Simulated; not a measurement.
# Which axis? Three views of AgF

AgF in the orthorhombic space group Pnma, with a = 5.411 Å, b = 2.856 Å and c = 6.770 Å. The picture shows the structure after relaxing cell and atoms with LDA.

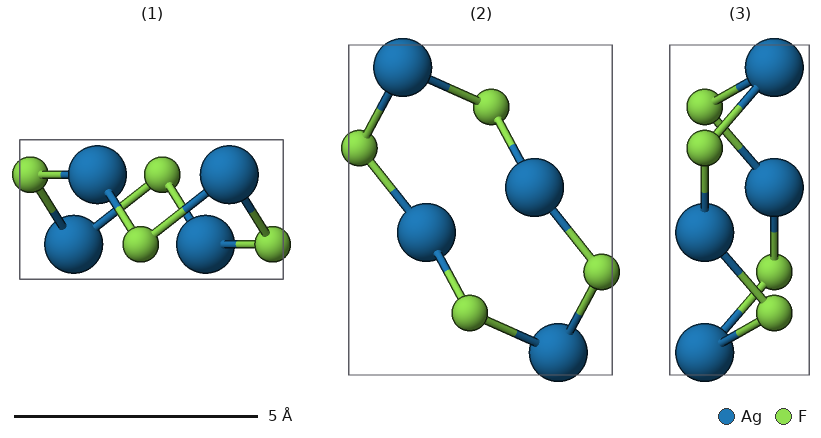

**Panel (1) looks down which axis?** Down c: its outline is spanned by a and b (5.41 by 2.86 Å), which the scale bar confirms.

**Panel (2) looks down which axis?** Down b: its outline is spanned by a and c (5.41 by 6.77 Å), which the scale bar confirms.

**Panel (3) looks down which axis?** Down a: its outline is spanned by b and c (2.86 by 6.77 Å), which the scale bar confirms.

This arrangement was built for the calculation; it isn't taken from a measured crystal.

Run time: 2.7 min on 4 threads of Arm Neoverse N1, shared host (cell relaxation, LDA, AgF, 8 atoms, k-mesh 6×12×6, cutoff 420 eV).
